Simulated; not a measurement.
# AlB2/SiC/AlB2 under bias, part 3 of 3

What current flows through AlB2/SiC/AlB2, and is the curve linear and symmetric? Both electrodes are AlB2 AlB2(0001); the barrier is SiC zinc blende(111) (whole bilayers). In the first transport cell, after relaxation, the nearest pair of electrode and barrier is B–Si at 2.82 Å, along the normal, too long for a bond, at the lower face and B–Si at 2.72 Å, at a slant, too long for a bond, at the upper one. A gap without bonds adds to the barrier. All share a net of side 3.01 Å, which strains the lower electrode by +0.0 % and the barrier by -2.8 %, against typed lattice constants near PBE's.

PBE DFT, plane waves, PAW files (the session's first sound run).

So far. Step 2 (Relaxation): The largest force component on a free atom ends at 0.024 eV/Å. At one or more of this run's solves the program warned of density in the dipole ramp over its bound, where dipole, forces and levels can be off. Step 3 (The voltage sweep): All 5 points reached self-consistency. On every other mesh point the currents change by up to 4 %. The leads' potential repeats within 51 meV, on the large side, so longer leads could move the currents.

## Step 4: T(E) of the junction

This step: PBE DFT, plane waves, PAW files; ballistic transmission by layer matching between semi-infinite leads.

The relaxed core is set between ideal electrode layers (this cell holds 6 atomic planes between the electrodes; where that differs from the relaxed slab, whole periods were copied in or cut out without a new relaxation), which the solver continues as semi-infinite leads. A wide energy window on a coarse mesh (18×18) shows where the Fermi level lies against the barrier's bands; the projected density of states shows how far the metals' states reach in.

The input, input.yaml:

```yaml
crystal:
  lattice:
    - [3.01, 0.0, 0.0]
    - [-1.505, 2.6067364654, 0.0]
    - [0.0, 0.0, 69.8234690238]
  atoms:
    - { symbol: B, position: [0.33333333, 0.66666667, 0.1002528247] }
    - { symbol: B, position: [0.66666667, 0.33333333, 0.1002528247] }
    - { symbol: Al, position: [0.0, 0.0, 0.1237918519] }
    - { symbol: B, position: [0.33333333, 0.66666667, 0.1473308792] }
    - { symbol: B, position: [0.66666667, 0.33333333, 0.1473308792] }
    - { symbol: Al, position: [0.0, 0.0, 0.1708699064] }
    - { symbol: B, position: [0.33333333, 0.66666667, 0.1944089337] }
    - { symbol: B, position: [0.66666667, 0.33333333, 0.1944089337] }
    - { symbol: Al, position: [0.0, 0.0, 0.2179479609] }
    - { symbol: B, position: [0.33333333, 0.66666667, 0.2414869882] }
    - { symbol: B, position: [0.66666667, 0.33333333, 0.2414869882] }
    - { symbol: Al, position: [0.0, 0.0, 0.2650260154] }
    - { symbol: B, position: [0.33333333, 0.66666667, 0.2885650427] }
    - { symbol: B, position: [0.66666667, 0.33333333, 0.2885650427] }
    - { symbol: Al, position: [0.0, 0.0, 0.3121040699] }
    - { symbol: B, position: [0.33333333, 0.66666667, 0.3356430971] }
    - { symbol: B, position: [0.66666667, 0.33333333, 0.3356430971] }
    - { symbol: Al, position: [0.0, 0.0, 0.3591821244] }
    - { symbol: B, position: [0.33333333, 0.66666667, 0.3827211516] }
    - { symbol: B, position: [0.66666667, 0.33333333, 0.3827211516] }
    - { symbol: Al, position: [0.0, 0.0, 0.4062601789] }
    - { symbol: B, position: [0.33333333, 0.66666667, 0.4271261403] }
    - { symbol: B, position: [0.66666667, 0.33333333, 0.4273793195] }
    - { symbol: C, position: [0.0, 0.0, 0.4607506454] }
    - { symbol: Si, position: [0.33333333, 0.66666667, 0.4675049883] }
    - { symbol: C, position: [0.33333333, 0.66666667, 0.495348468] }
    - { symbol: Si, position: [0.66666667, 0.33333333, 0.5043425999] }
    - { symbol: C, position: [0.66666667, 0.33333333, 0.5316778595] }
    - { symbol: Si, position: [0.0, 0.0, 0.5413971537] }
    - { symbol: B, position: [0.33333333, 0.66666667, 0.571329025] }
    - { symbol: B, position: [0.66666667, 0.33333333, 0.5721549118] }
    - { symbol: Al, position: [0.0, 0.0, 0.5937398211] }
    - { symbol: B, position: [0.33333333, 0.66666667, 0.6172788484] }
    - { symbol: B, position: [0.66666667, 0.33333333, 0.6172788484] }
    - { symbol: Al, position: [0.0, 0.0, 0.6408178756] }
    - { symbol: B, position: [0.33333333, 0.66666667, 0.6643569029] }
    - { symbol: B, position: [0.66666667, 0.33333333, 0.6643569029] }
    - { symbol: Al, position: [0.0, 0.0, 0.6878959301] }
    - { symbol: B, position: [0.33333333, 0.66666667, 0.7114349573] }
    - { symbol: B, position: [0.66666667, 0.33333333, 0.7114349573] }
    - { symbol: Al, position: [0.0, 0.0, 0.7349739846] }
    - { symbol: B, position: [0.33333333, 0.66666667, 0.7585130118] }
    - { symbol: B, position: [0.66666667, 0.33333333, 0.7585130118] }
    - { symbol: Al, position: [0.0, 0.0, 0.7820520391] }
    - { symbol: B, position: [0.33333333, 0.66666667, 0.8055910663] }
    - { symbol: B, position: [0.66666667, 0.33333333, 0.8055910663] }
    - { symbol: Al, position: [0.0, 0.0, 0.8291300936] }
    - { symbol: B, position: [0.33333333, 0.66666667, 0.8526691208] }
    - { symbol: B, position: [0.66666667, 0.33333333, 0.8526691208] }
    - { symbol: Al, position: [0.0, 0.0, 0.8762081481] }
    - { symbol: B, position: [0.33333333, 0.66666667, 0.8997471753] }
    - { symbol: B, position: [0.66666667, 0.33333333, 0.8997471753] }
kpoints:
  mp_grid: { grid: [12, 12, 1] }
scf:
  occupations: { method: fermi_dirac, width: 0.1 }
  max_iter: 150
hamiltonian:
  xc: pbe
output:
  transmission:
    kmesh: [18, 18]
    e_range: [-3, 3]
    de: 0.1
    leads: [[9, 12], [40, 43]]
  dos: { projected: true, e_range: [-6, 5], de: 0.05 }
  write_potential: true
  write_density: true
  volumetric_format: npy
```

Launch:

```bash
> dft run input.yaml --threads 4 --pin off --max-ram 16384MiB --backend cpu --events-out ev --progress --plain --runs-dir out
```

Numbers of over 12 decimals in the logs are rounded to 6 here.

Log:

```text
[...]
Crystal: 52 atoms, lattice volume = 547.854 Å³
Basis set: ecut = 420 eV, 10337 PW (Γ)
Bands: 133, of which v1, the nominal top of the filled ones, is band 81 counted from 1 (80 counted from 0)
Symmetry: 6 space group operations
[...]
k-points: 19 of 144 (time reversal used)
[...]
SCF iter   1: F=—  HF=-15172.018561 eV  |F-HF|=—  |Δ(HF+E_count)|=         —  Δρ=6.68e-3  dr2=3.56e1  ethr=1.77e-3  ⟨swp⟩=8.8  Hψ=15556  notcnv=0  defer=330
[...]
SCF iter   9: F=-15171.741324 eV  HF=-15171.741324 eV  |F-HF|=5.68e-9  |Δ(HF+E_count)|=  3.40e-10  Δρ=1.24e-6  dr2=9.65e-9  ethr=6.17e-11  ⟨swp⟩=20.5  Hψ=15196  notcnv=0
SCF 1 converged in 9 iterations: F = -15171.741324 eV  dr2 = 9.65e-9
[...]
transmission: 210 of 2072 steps passed
transmission: 418 of 2072 steps passed
[...]
transmission: 2072 of 2072 steps passed
[...]
SCF converged after 9 iterations
Free energy (F): -15171.741324 eV
[...]
Internal energy: -15171.460951 eV  (E = F + TS)
E sigma→0 (E₀):  -15171.601138 eV
Entropy (-TS):   -0.280373 eV (-5.392 meV/atom)
Fermi energy:    8.159177 eV
[...]
--- Band table (eV; the first three rows and the last of 19) ---
  k-point 0: bands = [... 77 lower, 9.0744, 9.3008, 9.6079, 10.6202, 11.1263, 11.6249, 11.6249, 11.6269, ... 48 higher]
  k-point 1: bands = [... 77 lower, 8.7558, 9.3927, 9.6971, 10.6815, 11.1800, 11.5194, 11.5222, 11.6655, ... 48 higher]
  k-point 2: bands = [... 77 lower, 8.7080, 9.6645, 9.9698, 10.8039, 11.0424, 11.0508, 11.1392, 11.1573, ... 48 higher]
  k-point 18: bands = [... 77 lower, 6.7312, 6.7568, 6.7968, 6.8047, 7.0913, 7.3047, 7.4727, 7.5780, ... 48 higher]
--- Transmission ---
  basis      : 61 plane waves across, 56 finite elements along
  points     : 37, standing for a mesh of 18 x 18
  energies   : 61 from -3.000000 to 3.000000 eV about the Fermi level, 0.100000 eV apart; the leads are filled to 0.000000 eV, and channels, transmission and decay are at 0.000000 eV
  crystal 0  : Al1B2, at the sites [9, 12], period 3.2872 Å, over 23.01 Å; its Hamiltonian steps by up to 103.7 meV: too much for a lead, lay more layers or, if its atoms are ordered, name the step of that order
    offset         : up to 0.0000 Å between an atom of the period and one for which it stands
    channels       : 1.067901e0 a spin
    conductance    : none, the energies end too early or step too widely for 300 K: set another output.transmission.e_range or a lower de, or, where they end at an eighth of basis.ecutwfc, a higher one
    slowest decay  : 0.0384 /Å at (0.2222, 0.0000)
[...]
channels       : 1.067901e0 a spin
[...]
slowest decay  : 0.0358 /Å at (0.2222, 0.0000)
  junction   : crystal 0 to crystal 1, 18.26 to 51.07 Å
    transmission   : 1.745853e-1 a spin
[...]
```

It took 2.9 min on 4 threads of Arm Neoverse V1, shared host; peak memory 2.7 GiB.

Numbers from this step:

```yaml
level_to_which_the_leads_are_filled: 0 eV from the Fermi level
transmission_at_the_fermi_level_a_spin_zone_mean: 0.1746
channels_of_the_lower_lead: 1.068
channels_of_the_upper_lead: 1.068
potential_step_in_the_lower_lead: 103.7 meV
potential_step_in_the_upper_lead: 75.5 meV
```

One spin. Transmission, zone mean against energy, zero at the Fermi level:

```
energy (eV)  transmission, zone mean
    -3.0000                    0.138
    -2.8000                    0.120
    -2.7000                    0.126
    -2.5000                   0.0536
    -2.3000                   0.0480
    -2.0000                   0.0537
    -1.8000                   0.0685
    -1.5000                    0.136
    -1.3000                   0.0874
    -1.0000                    0.161
    -0.8000                    0.127
    -0.5000                   0.0497
    -0.3000                   0.0809
     0.0000                    0.175
     0.2000                    0.221
     0.5000                   0.0527
     0.7000                   0.0375
     1.0000                   0.0259
     1.2000                   0.0231
     1.5000                   0.0170
     1.7000                   0.0183
     2.0000                   0.0308
     2.2000                   0.0760
     2.5000                   0.0485
     2.7000                   0.0866
     2.9000                    0.125
     3.0000                   0.0870
```

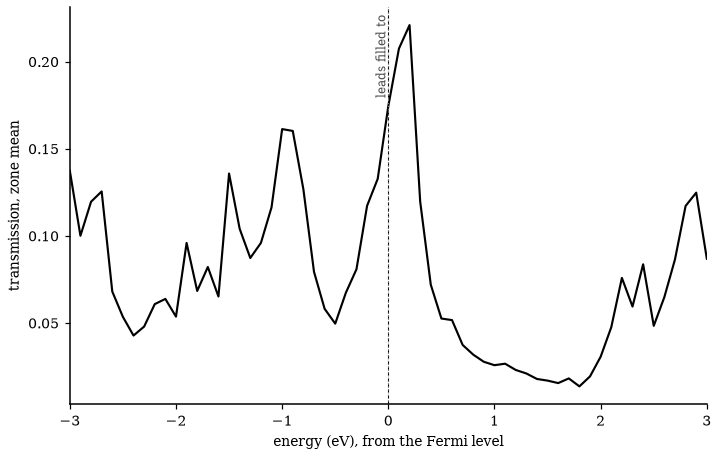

Transmission, zone mean against energy.

One spin. Open channels, zone mean against energy, zero at the Fermi level:

```
energy (eV)  lower lead  upper lead
     -3.000        1.12        1.12
     -2.500        1.09        1.09
     -2.000       0.957       0.957
     -1.500       0.840       0.840
     -1.000       0.775       0.775
     -0.500       0.883       0.883
      0.000        1.07        1.07
      0.500        1.20        1.20
      1.000        1.39        1.39
      1.500        1.37        1.37
      2.000        1.43        1.43
      2.500        1.59        1.59
      3.000        1.70        1.70
```

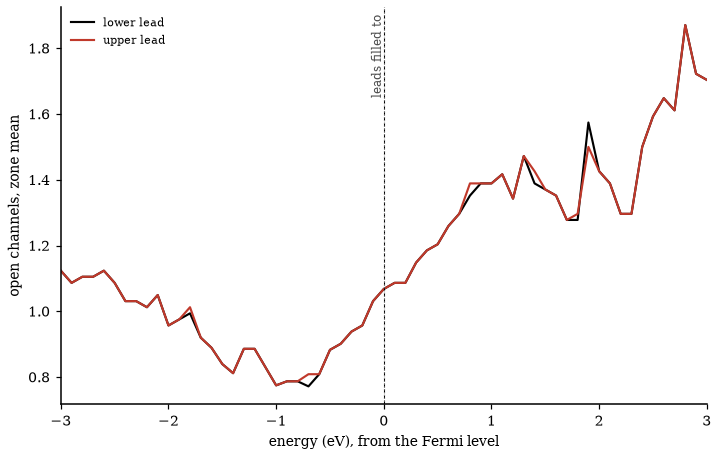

Open channels, zone mean, plotted against energy.

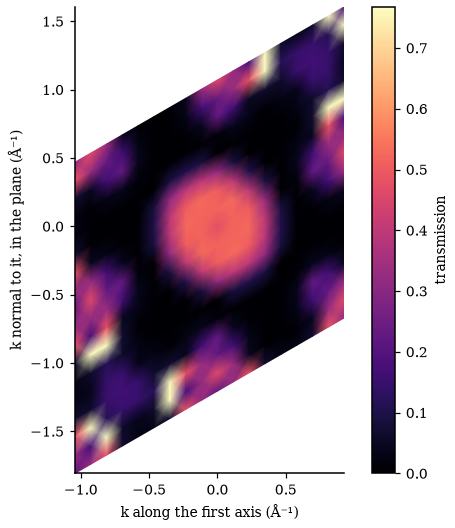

Transmission over k1 and k2. At 0.0000 eV from the Fermi level.

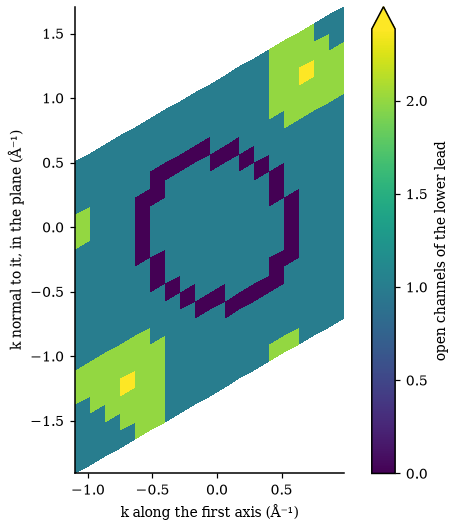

Open channels of the lower lead over k1 and k2. At 0.0000 eV from the Fermi level.

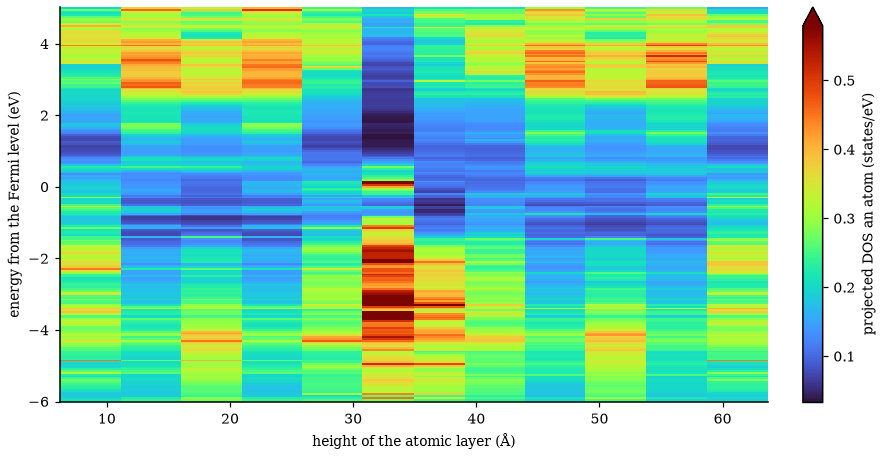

Projected DOS an atom over height of the atomic layer and energy from the Fermi level. Layers: B2 Al B2 Al B2 Al B2 Al B2 Al B2 Al B2 Al B2 C Si C Si C Si B2 Al B2 Al B2 Al B2 Al B2 Al B2 Al B2 Al B2; projections on atoms miss part of the total, and the computed bands can run out at the top of the range; a column is the mean of 3 neighbouring layers, the last of those left over.

At the Fermi level the transmission is 0.17, as a zone mean for one spin on this coarse mesh. At the Fermi level the layers of this cell's barrier hold from 0.042 to 0.94 states an eV and atom. In the worse lead the potential repeats within 104 meV, which the program flags as too much for a lead, so G carries that doubt.

## Step 5: A repeat with changed settings

This step: PBE DFT, plane waves, PAW files; current against voltage, self-consistent between two reservoirs; changed: output.current_voltage.n_extra_bands = 1.

The setting was drawn as a possible misstep, on purpose. Where the input is shown as a difference, that is against the step before, not the twin.

input.yaml, as its differences from that of step 4:

```diff
@@ -66,8 +66,8 @@
 output:
-  transmission:
-    kmesh: [18, 18]
-    e_range: [-3, 3]
-    de: 0.1
+  current_voltage:
+    bias: [0.5, 0.8, -0.5, -0.8]
+    kmesh: [24, 24]
     leads: [[9, 12], [40, 43]]
-  dos: { projected: true, e_range: [-6, 5], de: 0.05 }
+    electrode_ends: [22, 29]
+    n_extra_bands: 1
   write_potential: true
```

Log:

```text
Error: invalid value for `output.current_voltage.n_extra_bands`: gives 82 bands, and more than the SCF's 133 are needed: raise it to 53 or more
```

Wall time 0.05 s (4 threads); peak memory 0.077 GiB.

The input was rejected at the start.

The program's message: “Error: invalid value for `output.current_voltage.n_extra_bands`: gives 82 bands, and more than the SCF's 133 are needed: raise it to 53 or more”

The change that led to it: output.current_voltage.n_extra_bands = 1.

## Step 6: What came out

| Quantity | Value |
| --- | --- |
| conductance at zero bias | 1.7e14 S/m² |
| current density at -0.8 V | -5.6e13 A/m² |
| current density at -0.5 V | -5.6e13 A/m² |
| current density at +0.5 V | 6.7e13 A/m² |
| current density at +0.8 V | 9.1e13 A/m² |

What this shows: At 0.8 V the junction carries 9.1e13 A/m². Against the linear law (zero-bias conductance times bias) the currents are 0.42 (-0.8 V), 0.67 (-0.5 V), 0.81 (+0.5 V) and 0.69 (+0.8 V) times as large. A transmission of 0.17 across 10 Å is too high for tunnelling deep in a gap, so the spacer works as a low barrier at best. The forward current is 1.2 times the reverse one at ±0.5 V and 1.6 times the reverse one at ±0.8 V. On every other mesh point the current differs by up to 3.8 %, and the leads' misfit reaches 51 meV; ratios near 1 within such errors aren't resolved. Between 86 and 92 % of the bias drops across the junction. No spin-orbit coupling, phonons, disorder or image charges enter; the interfaces are ordered, one cell wide and lattice-matched by strain. Semilocal gaps are too small, which can bring a band edge of the barrier nearer to the Fermi level than it is.

[Logs are printed without paths, hosts, clocks, repeated set-up lines and the standing remarks that a program may print on its own settings, such as how far it seeks lower states.]

[Hosts, paths, dates, database ids (printed as entryN), source tags and the programs' standing remarks are cut or masked in the printed files.]
